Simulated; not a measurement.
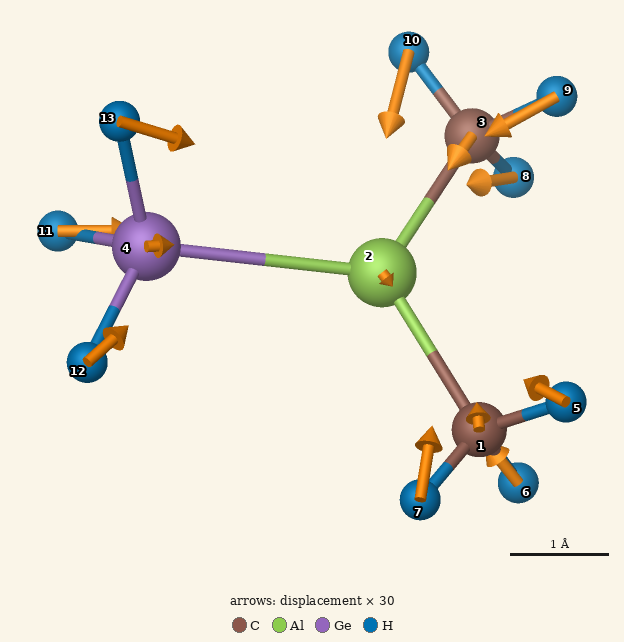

A relaxation of C2H9AlGe. The starting structure is drawn; orange arrows show the displacements, magnified 30 times. The two geometries are superimposed by the best rigid fit.

A ball-and-stick model, seen at a tilt.

The start comes from PBE-D4/def2-SVP.

Level of theory: RKS PBE0-D4/def2-TZVP. Set-up: force threshold 0.005 eV/Å; at most 150 steps.

**Atoms of which element are displaced furthest, and by how much?**

Hydrogen: up to 0.036 Å, against 0.017 Å for carbon.

**Describe the change and its energy.**

The energy falls by 3.44 kJ/mol in 3 geometry steps. Largest force component: 0.49 eV/Å at the start, 0.0039 eV/Å at the end. The largest move after the best rigid fit is that of H10, 0.036 Å. Largest moves by element: H 0.036 Å, C 0.017 Å, Ge 0.011 Å, Al 0.006 Å. Near-neighbour distances that change, for instance: C1–H5 1.112 → 1.096 Å, C1–H7 1.108 → 1.092 Å, C1–Al2 1.970 → 1.955 Å, Al2–C3 1.971 → 1.955 Å.

A run of the PBE0-D4/def2-TZVP relaxation behind this (13 atoms in its input) took 39 s of wall time on one NVIDIA H100 GPU, with 2 threads of AMD EPYC 7R13. The host and GPU were shared, so the time is rough. The program was a development build.
